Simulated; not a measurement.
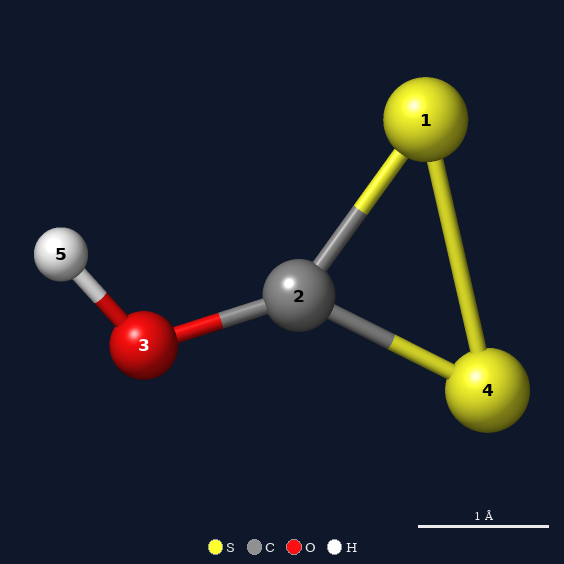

Atoms carry their numbers in the input. The species has charge +1 and is a spin singlet. The computed structure is the end point of a PBE0-D4/def2-TZVP optimisation. No frequency run is at hand to confirm it as a minimum.

Which atoms are bonded, and how long are the bonds?

```csv
bond,length (Å)
S1–C2,1.675
S1–S4,2.190
C2–O3,1.261
C2–S4,1.665
O3–H5,0.976
```

Cost: the PBE0-D4/def2-TZVP run behind this (5 atoms in its input) took 18 s of wall time on 2 threads of Arm Neoverse V1. The host was shared with other jobs. The program was a development build.
